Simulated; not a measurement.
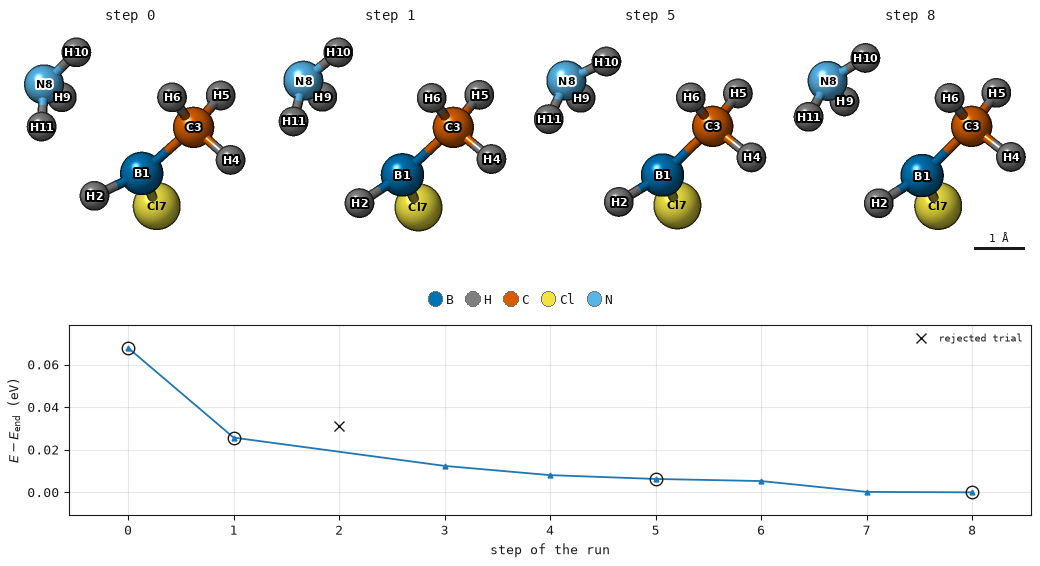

Frames of a relaxation of CH7BClN, marked on the history of the run. A ball-and-stick model, seen at a tilt.

The run was meant to prepare an end point of a later path (reaction) calculation, from a guessed geometry; whether the relaxed structure still is that end point isn't judged here.

These are results of RKS PBE0-D4/6-31G*, not measurements.

Input file:
```yaml
crystal:
  periodic: [false, false, false]
  atoms:
    - { symbol: B, position_ang: [0.022652, -0.220345, -0.008656] }
    - { symbol: H, position_ang: [-0.055826, -0.498826, 1.148818] }
    - { symbol: C, position_ang: [1.367846, -0.025013, -0.769623] }
    - { symbol: H, position_ang: [1.685842, -1.021299, -1.115987] }
    - { symbol: H, position_ang: [1.292045, 0.606234, -1.659585] }
    - { symbol: H, position_ang: [2.168768, 0.345988, -0.118816] }
    - { symbol: Cl, position_ang: [-1.503859, -0.290032, -0.895875] }
    - { symbol: "N", position_ang: [-0.30224, 2.243956, 1.163521] }
    - { symbol: H, position_ang: [-1.049191, 2.239199, 0.478999] }
    - { symbol: H, position_ang: [0.574114, 2.422352, 0.682533] }
    - { symbol: H, position_ang: [-0.250951, 1.305786, 1.596271] }
basis:
  gaussian: { orbitals: "6-31G*" }
hamiltonian:
  xc: pbe0
  dispersion: d4
relax:
  f_tol: 0.03
  max_steps: 50
```

Run as
```bash
dft run input.yaml --threads 1 --pin off --max-ram 2048MiB --backend cpu --events-out ev --progress --plain --runs-dir out
```

Question: What happens along the run?

Answer: The energy falls by 0.068 eV in 7 accepted moves (8 points after the start). Largest force component: 0.92 eV/Å at the start, 0.024 eV/Å at the end. The line search rejected the trial step at point 2 of the run, counted from 0. H11 moves most after the best rigid fit: 0.33 Å. By element the largest moves are H 0.33 Å, N 0.10 Å, C 0.05 Å, B 0.04 Å, Cl 0.04 Å. Some distances before and after: N8–H11 1.034 → 1.014 Å, B1–Cl7 1.767 → 1.773 Å. From step 0 to 1: H11 moves most (0.19 Å), energy −0.042 eV. From step 1 to 5: H10 moves most (0.25 Å), energy −0.019 eV. From step 5 to 8: H9 moves most (0.12 Å), energy −0.006 eV.

Run time: the PBE0-D4/6-31G* relaxation behind this (11 atoms in its input) took 63 s of wall time on one thread of Arm Neoverse N1, with a peak memory of 0.15 GiB. The host was shared, and the program was a development build.
